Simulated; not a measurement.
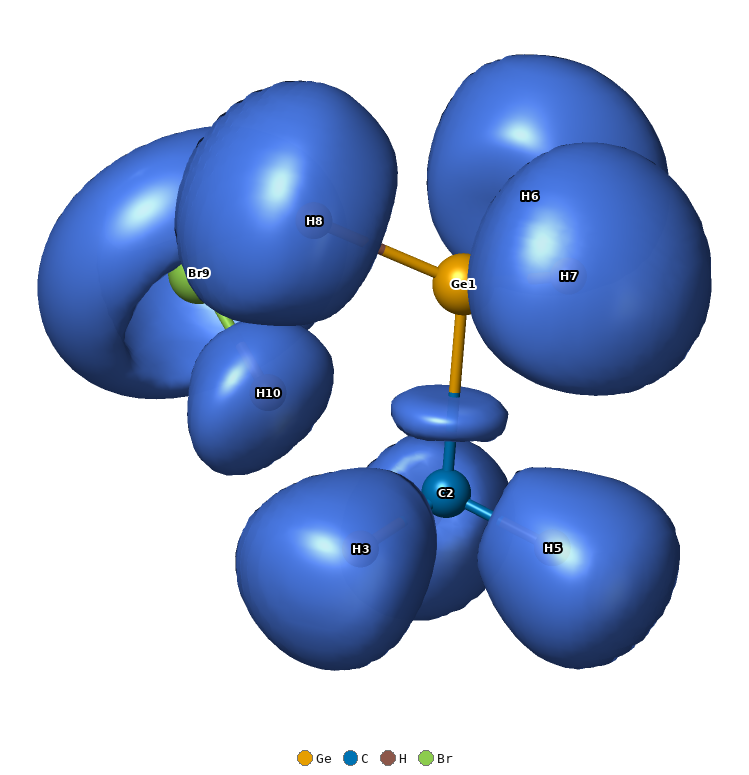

Figure 1: CH6Ge···HBr. Isosurface of the ELF at 0.8 (blue), seen at an oblique angle. Core shells and regions of very low density are left out.

Not at a stationary point (largest force 1.6 eV/Å).

The calculation used an electronic-structure code, RKS r2SCAN/def2-SVP.

| atom | x (Å) | y (Å) | z (Å) |
| --- | --- | --- | --- |
| Ge | -0.0518 | 0.1311 | 0.1705 |
| C | -0.0755 | 0.1923 | 2.1325 |
| H | -1.0228 | -0.1930 | 2.5364 |
| H | 0.7567 | -0.3474 | 2.6116 |
| H | 0.0269 | 1.2434 | 2.4498 |
| H | 1.3921 | 0.0809 | -0.3398 |
| H | -0.7182 | 1.4250 | -0.3275 |
| H | -0.8503 | -1.0647 | -0.3541 |
| Br | 1.3827 | -3.0593 | 1.0543 |
| H | 0.6796 | -1.9692 | 1.8029 |

Where are the electrons localised?

At this value the surface marks out seven regions around hydrogen nuclei, one lobe of the valence shell of C pointing towards Ge (polar bonds) and one ring or bowl of non-bonding electrons around Br.

Values along some short contacts:
H4···H10 (1.81 Å): the ELF dips to about 0.10 between them. C–Ge (1.96 Å): the ELF peaks at about 0.90 in the valence shell of C, 0.6 Å from its nucleus, and is about 0.65 at the midpoint.

Run time: the r2SCAN/def2-SVP relaxation behind this (10 atoms in its input) took 17 s of wall time on 4 threads of Arm Neoverse V2, with a peak memory of 0.19 GiB. Launch command: `dft run input.yaml --threads 4 --pin off --max-ram 5120MiB --backend cpu --events-out ev --progress --plain --runs-dir out`. The host was shared, and the program was a development build.
